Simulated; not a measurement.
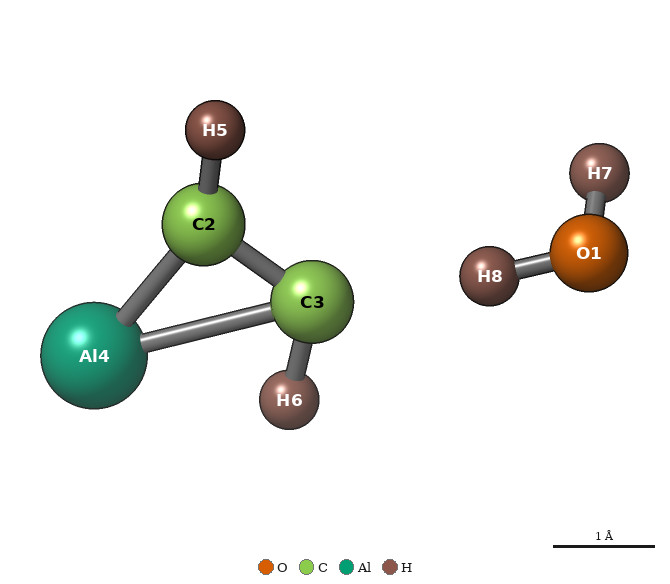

Numbered structure. Charge −1, singlet. The geometry was computed by an optimisation with PBE0-D4/def2-TZVPD. No frequency run is at hand to confirm it as a minimum.

Give these bond angles: H7–O1–H8, C3–C2–Al4, C3–C2–H5, Al4–C2–H5, C2–C3–Al4, C2–C3–H6, Al4–C3–H6, C2–Al4–C3.

```tsv
angle	degrees
H7–O1–H8	102.4
C3–C2–Al4	88.3
C3–C2–H5	120.5
Al4–C2–H5	151.2
C2–C3–Al4	55.9
C2–C3–H6	115.1
Al4–C3–H6	59.2
C2–Al4–C3	35.8
```

Cost: the PBE0-D4/def2-TZVPD run behind this (8 atoms in its input) took 48 s on 2 threads of Arm Neoverse V2. The host was shared, and the program was a development build.
